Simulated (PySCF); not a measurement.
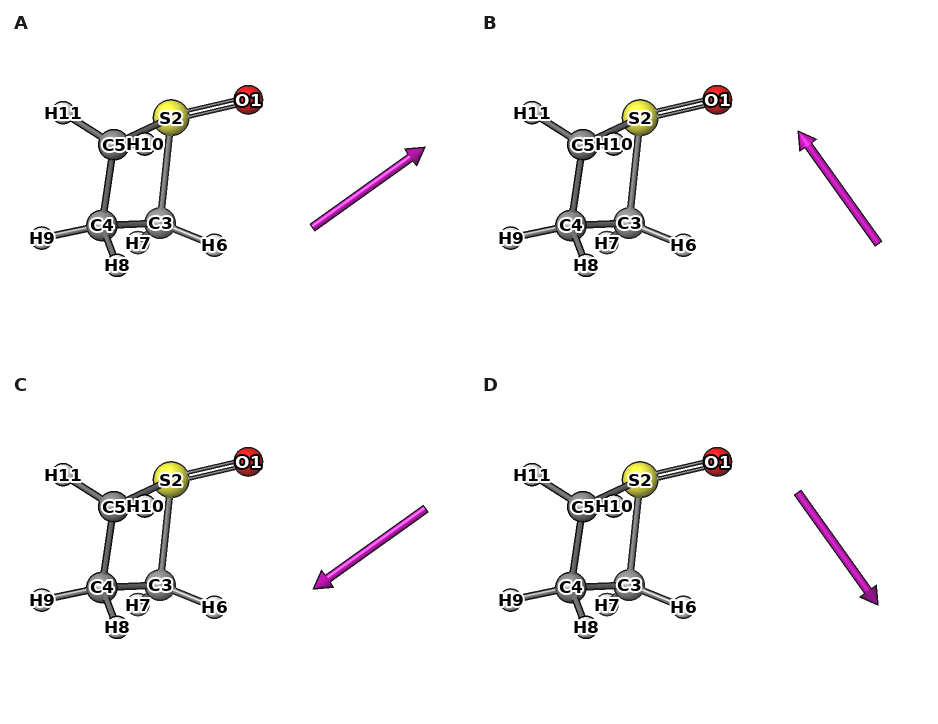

The same molecule four times, each with an arrow. Geometry: a frame of a GFN2-xTB molecular-dynamics simulation, not a minimum. Method: PBE0/def2-SVPD, gas phase (PySCF 2.14.0).

### Which arrow points along the dipole moment, from the negative to the positive end?

C. The dipole moment is 4.14 D; it points from the side of O1 to the side of H9 (the outermost atoms at the two ends).

Time and hardware: the TDDFT PBE0/def2-SVPD run behind this (11 atoms in its input) took 11 s (wall time) on one thread of Arm Neoverse V2, with a peak memory of 0.69 GiB. The host was shared, so the time is rough.
